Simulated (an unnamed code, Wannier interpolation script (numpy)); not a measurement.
**Is honeycomb sheet of HgTe topological?**

Aim: the topological invariants of the filled bands of honeycomb sheet of HgTe with spin–orbit coupling.

Main program and level: unnamed code; PBE, plane waves, spinors with spin–orbit coupling.

## Step 1: Set-up

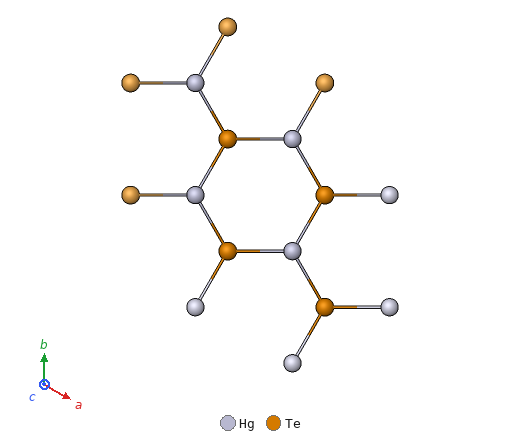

The starting structure, seen from above (mercury light grey, tellurium orange). 2×2×1 cells are drawn. Some periodic images of atoms are drawn too.

The cell holds 2 atoms: 1 Hg and 1 Te. Its edges and angles: a = 4.560 Å, b = 4.560 Å, c = 13.600 Å, α = 90.0°, β = 90.0°, γ = 120.0°. own sheet built from covalent radii, 13 A of vacuum; start for a relaxation. Vacuum lies along c.

As a file:

```cif
data_structure
_symmetry_space_group_name_H-M 'P 1'
_symmetry_Int_Tables_number 1
_cell_length_a 4.5596
_cell_length_b 4.5596
_cell_length_c 13.6000
_cell_angle_alpha 90.000
_cell_angle_beta 90.000
_cell_angle_gamma 120.000
_cell_volume 244.86
loop_
_atom_site_label
_atom_site_type_symbol
_atom_site_fract_x
_atom_site_fract_y
_atom_site_fract_z
_atom_site_occupancy
Hg1 Hg 0.33333 0.66667 0.52206 1
Te2 Te 0.66667 0.33333 0.47794 1
```

 

## Step 2: Coarse relaxation

The built sheet is only a guess, so atoms and in-plane cell are relaxed first, cheaply: no spin–orbit coupling and a coarse mesh. The height of the cell is held.

Input file input.yaml:

```yaml
crystal:
  lattice:
    - [4.559605, 0.0, 0.0]
    - [-2.279803, 3.948734, 0.0]
    - [0.0, 0.0, 13.6]
  atoms:
    - { symbol: Hg, position: [0.33333333, 0.66666667, 0.52205882] }
    - { symbol: Te, position: [0.66666667, 0.33333333, 0.47794118] }
kpoints:
  mp_grid: { grid: [4, 4, 1] }
scf:
  occupations: { method: fermi_dirac, width: 0.05 }
  max_iter: 100
hamiltonian:
  xc: pbe
relax:
  adjacent_minimum: "off"
  f_tol: 0.05
  max_steps: 40
  cell: { fix: [c, alpha, beta] }
```

Launch:

```console
> dft run input.yaml --threads 4 --pin off --max-ram 10240MiB --backend cpu --events-out ev --progress --plain --runs-dir out
```

Numbers of over 12 decimals in the logs are rounded to 6 here.

Output:

```text
Engine: dft, x86_64-unknown-linux-gnu
Pseudopotentials: kind: paw
Pseudopotential: Hg, paw, valence charge 20, recommended cutoff 420 eV (normal), Hg.paw
Pseudopotential: Te, paw, valence charge 16, recommended cutoff 420 eV (normal), Te.paw
Functional definition: PBE
  parameter kappa = 0.804
  parameter beta = 0.066725
  exchange = pbe_x(kappa = kappa, mu = beta*pi^2/3)
[...]
--- Relaxed structure (3 steps of the walk, 3 accepted, 1 SCFs on fresh bases) ---
  F+E_penalty+E_count = -20793.34324381 eV   max|allowed force component| = 3.597e-2 eV/Å   (the final SCF, on the basis selected at the relaxed cell)
  cell:  # Å, volume = 263.7485 Å³
    - [4.732169, 2.9960039217129246e-7, 0]
    - [-2.366085, 4.098178, 0]
    - [0, 0, 13.6]
  atoms:
    - { symbol: Hg, position: [0.333333, 0.666667, 0.522014] }
    - { symbol: Te, position: [0.666667, 0.333333, 0.477986] }
[key lines of the parts left out:]
SCF converged after 7 iterations
Free energy (F): -20793.343244 eV
Fermi energy:    -1.651788 eV
P = ⅓ Tr σ = -0.0086 GPa (-0.086 kbar)
```

The job ended after 2.1 s (4 threads of Intel Xeon Platinum 8488C (Sapphire Rapids), shared host; peak memory 0.54 GiB; 6.3 s of CPU time).

Step by step:

| step | energy less that of the first step (eV) | largest force component (eV/Å) | pressure (GPa) | volume (Å³) |
| --- | --- | --- | --- | --- |
| 1 | 0.0000 | 0.2542 | 1.09 | 244.86 |
| 2 | -0.0715 | 0.2003 | -0.11 | 262.27 |
| 3 | -0.0836 | 0.0360 | -0.01 | 263.75 |
| 4* | -0.0845 | 0.0360 | -0.01 | 263.75 |

Relaxation steps marked * repeat the geometry before them on a plane-wave basis chosen anew for their cell, so energy and pressure can jump there.

Forces are held to the 6 operations that the run works with; a distortion that breaks them can't arise in this run.

| cell as run | before | after | change |
| --- | --- | --- | --- |
| a (Å) | 4.560 | 4.732 | +3.8 % |
| b (Å) | 4.560 | 4.732 | +3.8 % |

Final coordinates:

```xyz
2
Lattice="4.7322 0.0000 0.0000 -2.3661 4.0982 0.0000 0.0000 0.0000 13.6000" Properties=species:S:1:pos:R:3
Hg    0.0000    2.7321    7.0994
Te    2.3661    1.3661    6.5006
```

## Step 3: Relaxation

A finer mesh and a tighter force limit carry the relaxation on; a new start also renews the basis for the changed cell.

Input file input.yaml:

```yaml
crystal:
  lattice:
    - [4.7321688775, 2.996e-07, 0.0]
    - [-2.3660846982, 4.0981783131, 0.0]
    - [0.0, 0.0, 13.6]
  atoms:
    - { symbol: Hg, position: [0.3333333333, 0.6666666667, 0.522014177] }
    - { symbol: Te, position: [0.6666666667, 0.3333333333, 0.477985823] }
kpoints:
  mp_grid: { grid: [6, 6, 1] }
scf:
  occupations: { method: fermi_dirac, width: 0.05 }
  max_iter: 100
hamiltonian:
  xc: pbe
relax:
  adjacent_minimum: "off"
  f_tol: 0.01
  max_steps: 60
  cell: { fix: [c, alpha, beta] }
```

Output:

```text
[...]
Crystal: 2 atoms, lattice volume = 263.749 Å³
Basis set: ecut = 420 eV, 5103 PW (Γ), exchange–correlation on 64×64×192 points (8 copies of the dense FFT grid, shifted against one another)
Bands: 22, of which v1, the nominal top of the filled ones, is band 18 counted from 1 (17 counted from 0)
Symmetry: 6 space group operations
[...]
k-points: 7 of 36 (time reversal used)
[...]
-0.000000       0.018151       0.000000
       -0.000000       0.000000      -0.000731
  P = ⅓ Tr σ = 0.0119 GPa (0.119 kbar)
--- Relaxed structure (3 steps of the walk, 3 accepted, 1 SCFs on fresh bases) ---
[...]
cell:  # Å, volume = 264.3000 Å³
    - [4.737114, 2.999065913635145e-7, 0]
    - [-2.368557, 4.102461, 0]
    - [0, 0, 13.6]
  atoms:
    - { symbol: Hg, position: [0.333333, 0.666667, 0.518918] }
    - { symbol: Te, position: [0.666667, 0.333333, 0.481082] }
[key lines of the parts left out:]
SCF converged after 5 iterations
Free energy (F): -20793.406485 eV
Fermi energy:    -1.783881 eV
```

Wall time 3 s (4 threads); peak memory 0.56 GiB; 9.9 s of CPU time.

The steps of the relaxation:

| step | energy less that of the first step (eV) | largest force component (eV/Å) | pressure (GPa) | volume (Å³) |
| --- | --- | --- | --- | --- |
| 1 | 0.0000 | 0.0887 | -0.08 | 263.75 |
| 2 | -0.0032 | 0.0054 | 0.04 | 263.72 |
| 3 | -0.0033 | 0.0003 | 0.01 | 264.30 |
| 4* | -0.0033 | 0.0003 | 0.01 | 264.30 |

Relaxation steps marked * repeat the geometry before them on a plane-wave basis chosen anew for their cell, so energy and pressure can jump there.

The run keeps the 6 symmetry operations that it works with, so distortions that break them were not tested.

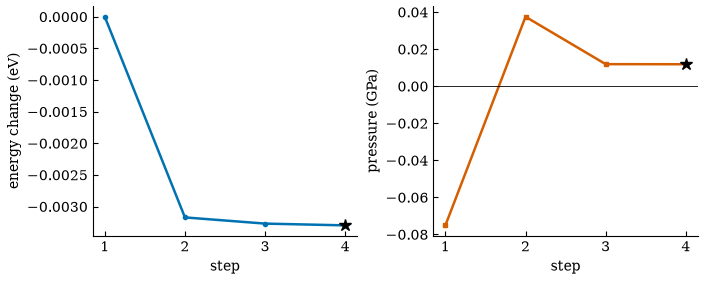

Energy and pressure along the relaxation. Stars mark steps on a basis chosen anew.

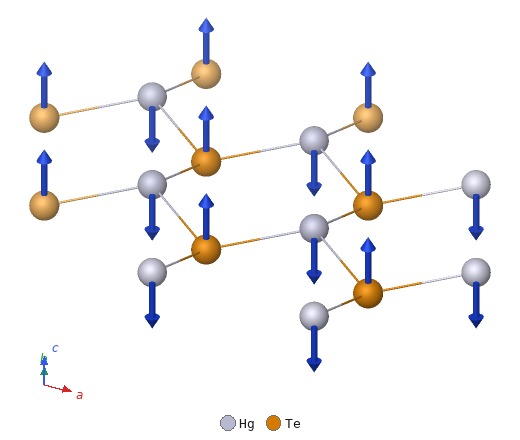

Displacements in the relaxation, exaggerated, measured against the changing cell; the longest in the cell stands for 0.04 Å. 2×2×1 cells are drawn. Some periodic images of atoms are drawn too.

| cell as run | before | after | change |
| --- | --- | --- | --- |
| a (Å) | 4.732 | 4.737 | +0.1 % |
| b (Å) | 4.732 | 4.737 | +0.1 % |

The atoms that moved most (Å, along periodic axes as changes of fractional coordinates times the final cell, across vacuum about the mean position):

| atom | dx | dy | dz | length |
| --- | --- | --- | --- | --- |
| Hg1 | 0.000 | 0.000 | -0.042 | 0.042 |
| Te2 | 0.000 | 0.000 | 0.042 | 0.042 |

The relaxed structure:

```cif
data_structure
_symmetry_space_group_name_H-M 'P 1'
_symmetry_Int_Tables_number 1
_cell_length_a 4.7371
_cell_length_b 4.7371
_cell_length_c 13.6000
_cell_angle_alpha 90.000
_cell_angle_beta 90.000
_cell_angle_gamma 120.000
_cell_volume 264.30
loop_
_atom_site_label
_atom_site_type_symbol
_atom_site_fract_x
_atom_site_fract_y
_atom_site_fract_z
_atom_site_occupancy
Hg1 Hg 0.33333 0.66667 0.51892 1
Te2 Te 0.66667 0.33333 0.48108 1
```

## Step 4: The state with spin–orbit coupling, the unnamed code

Spin–orbit coupling can change the order of the bands, so the run uses two-component states.

Input file input.yaml:

```yaml
crystal:
  lattice:
    - [4.7371138177, 2.999e-07, 0.0]
    - [-2.3685571686, 4.1024607568, 0.0]
    - [0.0, 0.0, 13.6]
  atoms:
    - { symbol: Hg, position: [0.3333333333, 0.6666666667, 0.5189177652] }
    - { symbol: Te, position: [0.6666666667, 0.3333333333, 0.4810822348] }
kpoints:
  mp_grid: { grid: [5, 5, 1] }
  band_path:
    path:
      - [0.0, 0.0, 0.0]
      - [0.5, 0.0, 0.0]
      - [0.3333333333, 0.3333333333, 0.0]
      - [0.0, 0.0, 0.0]
    npoints: 15
scf:
  occupations: { method: fermi_dirac, width: 0.05 }
  n_extra_bands: 4
  max_iter: 120
hamiltonian:
  xc: pbe
magnetization:
  noncollinear: true
  spin_orbit: true
output:
  write_bands: true
  eigenvalues: true
checkpoint:
  write: ck
basis:
  ecutrho_ratio: 9
```

Output:

```text
[...]
non-collinear run that drives no moment, with spin-orbit: no starting moment large enough to seed its density (crystal.atoms[].spin), no starting occupations that ask for one, no magnetisation constraint and no magnetic field, so the semilocal B_xc is pinned to zero
Crystal: 2 atoms, lattice volume = 264.300 Å³
Basis set: ecut = 420 eV, 5103 PW (Γ)
[...]
--- Band table (eV; the first three rows and the last of 5) ---
  k-point 0: bands = [... 32 lower, -2.1570, -2.1570, -1.7558, -1.7558, -1.6153, -1.6153, 2.1822, 2.1822]
  k-point 1: bands = [... 32 lower, -3.0867, -2.8723, -2.3862, -2.3582, -0.2678, -0.0598, 2.1436, 2.2318]
  k-point 2: bands = [... 32 lower, -3.1493, -3.1162, -2.5581, -2.5200, 0.0004, 0.0904, 1.6941, 1.7210]
  k-point 4: bands = [... 32 lower, -3.9808, -3.8991, -2.3752, -2.2604, 0.4175, 0.6844, 2.1316, 2.3605]
[key lines of the parts left out:]
SCF converged after 8 iterations
Magnetization: |M| = 0.0000 μB,  M = (+0.0000, +0.0000, +0.0000) μB
Free energy (F): -20836.770849 eV
Fermi energy:    -1.685518 eV
```

Run time: 12 s. Hardware: 4 threads; peak memory 1.5 GiB.

Read from the output:

```
Fermi energy                      : -1.686 eV
gap, the smaller of mesh and path : 0.14 eV
```

The run, held to time reversal, converged; its Fermi energy lies at -1.69 eV on this program's zero.

## Step 5: Topological invariants

The run restarts from the converged density, follows the filled states over planes of the zone, and reads parities where the symmetry of the state allows it.

input.yaml, the sections that differ from step 4:

```yaml
kpoints:
  mp_grid: { grid: [5, 5, 1] }
checkpoint:
  read: ck
output:
  topological_invariants: true
# crystal, scf, hamiltonian, magnetization, basis: as in step 4
```

Output:

```text
[...]
Crystal: 2 atoms, lattice volume = 264.300 Å³
Basis set: ecut = 420 eV, 5103 PW (Γ)
Bands: 40, of which v1, the nominal top of the filled ones, is band 36 counted from 1 (35 counted from 0)
Symmetry: 6 space group operations + 6 with time reversal
[...]
k-points: 5 of 25 (time reversal used)
[...]
--- Topological invariants of the lowest 36 bands, as many as the electrons (of this functional, at the state reached) ---
  two sampled axes: the sheet's index is ν = 1
  bands 36 and 37 are separated throughout the plane, as estimated from the states at the SCF's k-points
  smallest direct gap kept (no minimum is searched for): 0.1388 eV, known to 9.3e-4 eV, at k = (0.0063, 0.9938, 0.0000) in reciprocal vectors
  plane       ν
  k3 = 0      1
[key lines of the parts left out:]
Converged-ψ floor refinement (derivative, response, wavefunction or occupation consumer): ⟨swp⟩=6.6  Hψ=1364  notcnv=0
SCF converged after 3 iterations
Magnetization: |M| = 0.0000 μB,  M = (+0.0000, +0.0000, +0.0000) μB
Free energy (F): -20836.770849 eV
Fermi energy:    -1.685524 eV
```

The job ended after 9.7 s (4 threads; peak memory 1.3 GiB; 34 s of CPU time).

Planes of the zone:

| normal | place | result |
| --- | --- | --- |
| b3 | centre | ν = 1 |

The Z₂ index is 1: the filled bands are those of a quantum spin Hall system, with protected edge states across the direct gap.

## Step 6: What came out

```
direct gap between filled and empty bands : open
Z₂ index of the sheet                     : 1
```

**Reading.** The Z₂ index is 1: the filled bands are those of a quantum spin Hall system, with protected edge states across the direct gap. Semilocal functionals can invert narrow gaps falsely.

[Logs and program files are shortened in this print: banners, set-up blocks, solver, clock and traceback lines can be left out without a mark of their own.]

[Logs are printed without paths, hosts, clocks, repeated set-up lines and the standing remarks that a program may print on its own settings, such as how far it seeks lower states.]

[Hosts, paths, dates, database ids (printed as entryN), source tags and the programs' standing remarks are cut or masked in the printed files.]

[Where a cell is said to come from a database of computed structures, the database is the Materials Project.]

[Lattice constants of own cells that a recipe calls measured were typed without a cited source.]
